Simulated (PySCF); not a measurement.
# singlet CH5Si+ at 6 levels

Wanted: a comparison of 6 runs (B2PLYP/STO-3G, M06-2X/STO-3G, PBE0/STO-3G, SVWN5/STO-3G, r2SCAN/STO-3G, wB97X-V/STO-3G) of singlet CH5Si+. The job is set up through a Python script.

The calculation is run with PySCF 2.14.0.

### 1 The system as given

The species is CH5Si+ (7 atoms), meant as a singlet with charge +1. As SMILES of the parent species, `[CH2][SiH3]`. The coordinates come from a PBE0-D4/def2-TZVP relaxation. That shape belongs to the parent species and isn't relaxed for this state.

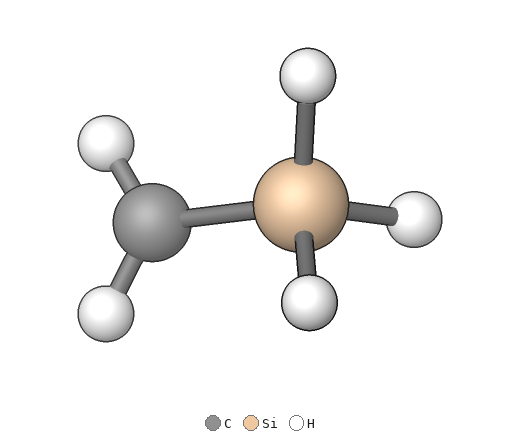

The structure, seen from a chosen angle (carbon grey, silicon light orange, hydrogen white).

### 2 The energy at B2PLYP/STO-3G (run 1)

calc.py reads:

```python
from pyscf import gto, dft, mp

mol = gto.M(
    atom='''
C       -0.172600      -1.103000       0.047400
Si       0.132300       0.709800      -0.029000
H       -1.139000      -1.522200       0.308500
H        0.588300      -1.834800      -0.203800
H       -0.191200       1.256600      -1.379100
H       -0.719700       1.420100       0.961800
H        1.563100       1.005600       0.248500
''',
    charge=1,
    basis='sto-3g',
    max_memory=1860,
    spin=0,
    verbose=4,
)

myscf = dft.RKS(mol)
myscf.xc = '0.53*HF + 0.47*B88, 0.73*LYP'
myscf.grids.level = 5
myscf.conv_tol = 1e-10
myscf.kernel()
if not myscf.converged:
    myscf = myscf.newton().run(myscf.mo_coeff, myscf.mo_occ)

pt = mp.MP2(myscf, frozen=6).run()
e_tot = myscf.e_tot + 0.27 * pt.e_corr
print('PT2 part  %.8f' % (0.27 * pt.e_corr))
print(f'total energy: {e_tot:.8f} hartree')
```

Started as:

```bash
$ OMP_NUM_THREADS=1 python calc.py
```

What it wrote:

```text
PySCF version 2.14.0

[... 77 lines left out ...]
converged SCF energy = -326.168905878658
[... 1 line left out ...]
******** <class 'pyscf.mp.mp2.RMP2'> ********
nocc = 6, nmo = 13
frozen orbitals 6
E(RMP2) = -326.283484727421  E_corr = -0.114578848762876
E(SCS-RMP2) = -326.298118688273  E_corr = -0.129212809614886
E_corr(same-spin) = -0.00955593334680598
E_corr(oppo-spin) = -0.10502291541607
PT2 part  -0.03093629
total energy: -326.19984217 hartree
```

It took 2.9 s on 1 thread of Arm Neoverse V2, shared host; peak memory 0.2 GiB.

### 3 A single-point energy at M06-2X/STO-3G (run 2)

calc.py reads:

```python
from pyscf import gto, dft

mol = gto.M(
    atom='''
C     -0.172600    -1.103000     0.047400
Si     0.132300     0.709800    -0.029000
H     -1.139000    -1.522200     0.308500
H      0.588300    -1.834800    -0.203800
H     -0.191200     1.256600    -1.379100
H     -0.719700     1.420100     0.961800
H      1.563100     1.005600     0.248500
''',
    charge=1,
    spin=0,
    max_memory=1860,
    verbose=3,
    basis='sto-3g',
)

mf = dft.RKS(mol, xc='m06-2x')
mf.grids.level = 5
mf.conv_tol = 1e-10
mf.kernel()
if not mf.converged:
    mf = mf.newton().run(mf.mo_coeff, mf.mo_occ)

e_tot = mf.e_tot
print('E(%s) = %.9f' % ('M06-2X', e_tot))
```

Started as:

```bash
$ OMP_NUM_THREADS=1 python calc.py
```

What it wrote:

```text
converged SCF energy = -326.411337698837
E(M06-2X) = -326.411337699
```

Run time: 4.2 s. Hardware: 1 thread of Arm Neoverse V2, shared host; peak memory 0.2 GiB.

Runs 3 to 5 aren't shown in full; the table further down has their settings and results.

### 4 The energy at wB97X-V/STO-3G (run 6)

input.py reads:

```python
from pyscf import gto, dft

mol = gto.Mole()
mol.atom = '''
C     -0.326167    -2.084368     0.089573
Si     0.250011     1.341328    -0.054802
H     -2.152398    -2.876541     0.582981
H      1.111726    -3.467269    -0.385126
H     -0.361316     2.374630    -2.606121
H     -1.360036     2.683600     1.817539
H      2.953831     1.900309     0.469597
'''
mol.verbose = 3
mol.basis = 'sto-3g'
mol.spin = 0
mol.unit = 'bohr'
mol.charge = 1
mol.max_memory = 1860
mol.build()

mf = dft.RKS(mol, xc='wb97x-v')
mf.nlcgrids.level = 1
mf.grids.level = 5
mf.conv_tol = 1e-10
mf.kernel()
if not mf.converged:
    mf = mf.newton().run(mf.mo_coeff, mf.mo_occ)

e_final = mf.e_tot
print('Final energy', e_final)
```

Started as:

```bash
$ OMP_NUM_THREADS=1 python input.py
```

What it wrote:

```text
converged SCF energy = -326.362984208873
Final energy -326.36298420887255
```

Wall time 22 s (1 thread of Arm Neoverse V2, shared host); peak memory 0.2 GiB.

### 5 All runs side by side

```tsv
run	level	frozen core orbitals	nlc grid	energy (Eh)	HOMO energy (eV)	LUMO energy (eV)	HOMO–LUMO gap (eV)	wall time
1	B2PLYP/STO-3G	6	–	-326.199842	-15.60	-8.56	7.03	2.9 s
2	M06-2X/STO-3G	–	–	-326.411338	-15.69	-9.23	6.46	4.2 s
3	PBE0/STO-3G	–	–	-326.245535	-14.57	-10.42	4.15	2.8 s
4	SVWN5/STO-3G	–	–	-324.813945	-13.26	-11.43	1.83	2.2 s
5	r2SCAN/STO-3G	–	–	-326.367781	-13.67	-11.28	2.40	4.2 s
6	wB97X-V/STO-3G	–	1	-326.362984	-16.92	-8.04	8.88	22 s
```

### 6 Summary of results

| quantity | value |
| --- | --- |
| run 6: total energy | -326.36298 Eh |
| run 6: HOMO energy | -16.92 eV |
| run 6: LUMO energy | -8.04 eV |
| run 6: HOMO–LUMO gap | 8.88 eV |

What this shows: The HOMO–LUMO gap runs from 1.83 eV (SVWN5/STO-3G) to 8.88 eV (wB97X-V/STO-3G). Totals of different functionals can't be ranked against each other. In runs 1, 2, 3, 4, 5, 6 the basis is minimal, so the values are rough. All runs together took 39 s, the longest 22 s.
